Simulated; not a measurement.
# AgCl(001) slab, 2 layers: from the cell to its phonons

Aim: the phonons of AgCl(001) slab, 2 layers at a cell relaxed beforehand at this level. After the zone centre comes a 4×4×1 q mesh on a 8×8×1 k mesh.

Program: an electronic-structure code. Level of theory: DFT LDA, scalar-relativistic, plane waves, PAW; PAW set soft_1. Results are calculated unless marked as measured.

## 1. Starting point

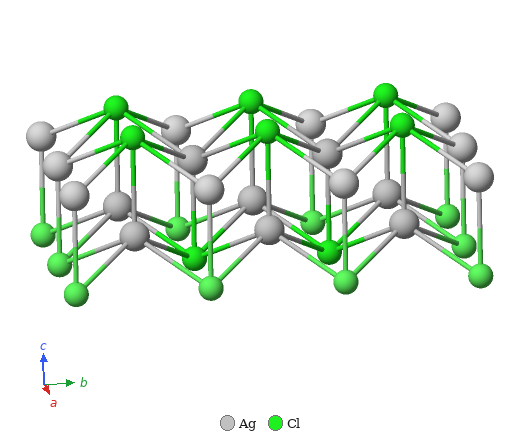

The cell as given, slightly off an axis (silver light grey, chlorine green). 1×2×1 cells are drawn. Some periodic images of atoms are drawn too.

The cell holds 4 atoms: 2 Ag and 2 Cl. Cell: a = 3.502 Å, b = 3.502 Å, c = 31.139 Å, α = 90.0°, β = 90.0°, γ = 90.0°. Vacuum lies along c.

## 2. Zone-centre response

The cell comes from relaxations at this level that are not shown. The zone centre comes first: it holds the modes that light can see, as far as symmetry allows. The response to a homogeneous field gives the Born charges and the dielectric tensor.

input.yaml reads:

```yaml
crystal:
  lattice:
    - [2.4765125079, 2.4765125079, 0.0]
    - [-2.4765125079, 2.4765125079, 0.0]
    - [0.0, 0.0, 31.138867113]
  atoms:
    - { symbol: Ag, position: [0.0, 0.0, 0.22859081] }
    - { symbol: Ag, position: [0.5, 0.5, 0.2780107932] }
    - { symbol: Cl, position: [0.5, 0.5, 0.1943477876] }
    - { symbol: Cl, position: [0.0, 0.0, 0.3122538156] }
  periodic: [true, true, false]
kpoints:
  mp_grid: { grid: [8, 8, 1] }
hamiltonian:
  xc: lda
  pseudopotentials: { kind: paw, paw: { folder: soft_1 }, xc_functional: pbe }
scf:
  occupations: { method: fixed }
output:
  eigenvalues: true
phonons:
  method: dfpt
  dielectric: true
```

Started as:

```bash
> dft run input.yaml --threads 8 --pin off --max-ram 16384MiB --backend cpu --events-out ev --progress --plain --runs-dir out
```

Planned after this: phonons on a q mesh; response at finite wavevector. Settings of the main run: cutoff 420 eV, 8×8×1 k-mesh, 4×4×1 q-mesh, fixed occupations, PAW set soft 1.

What does the calculation give for the highest optical mode at the zone centre?

Modes are clearly imaginary (beyond 10i cm⁻¹) at 2 of the 6 irreducible wavevectors, most at q = (0, -0.5, 0) (73.4i cm⁻¹), so this structure is not a minimum of the energy. Without the field, the optical modes at Γ span 40 to 210 cm⁻¹. The highest mode in this list at Γ, 209.6 cm⁻¹, is mostly motion of Cl (97 % of the kinetic energy).

| Item | Value |
| --- | --- |
| gap on the k-mesh | 1.38 eV |
| highest optical mode at the zone centre (no LO-TO term) | 210 cm⁻¹ |
| lowest optical zone-centre mode | 39.8 cm⁻¹ |
| largest Born charge (third of the trace) | 1.03 e |
| lowest mode on the q mesh (acoustic modes at Γ apart) | -73.4 cm⁻¹ |
| highest frequency on the path or at a solved wavevector | 212 cm⁻¹ |
| imaginary modes on the 4×4×1 q mesh | yes |

The strongest infrared line is at 91 cm⁻¹. In a sheet or slab the interpolated bending branch near Γ is rough, since the rotational sum rule isn't imposed. The interpolation holds no dipole term, so the longitudinal optical branches lack the steep rise from Γ that a polar sheet shows. Dielectric tensors refer to the cell with its vacuum. The PAW files were made for PBE and serve the other functionals too. The starting cell was built on a prototype and not taken from a measurement. These are harmonic frequencies at zero temperature: anharmonic shifts, linewidths and thermal expansion are left out.

Measured cost of this study's runs, whether or not they are used above (LDA, AgCl, 4 atoms, k-mesh 8×8×1), all on 8 threads of Arm Neoverse V1, shared host:

| run | cutoff | q-mesh | wall time |
| --- | --- | --- | --- |
| DFPT phonons | 420 eV | – | 63 s |
| DFPT phonons (ended with an error) | – | 4×4×1 | 0.13 s |
| finite-displacement phonons (ended with an error) | – | 4×4×1 | 0.16 s |
| DFPT phonons | 420 eV | 4×4×1 | 6.1 min |

[Logs are printed without paths, hosts, clocks, repeated set-up lines and the standing remarks that a program may print on its own settings, such as how far it seeks lower states.]

[Hosts, paths, dates, database ids (printed as entryN), source tags and the programs' standing remarks are cut or masked in the printed files.]
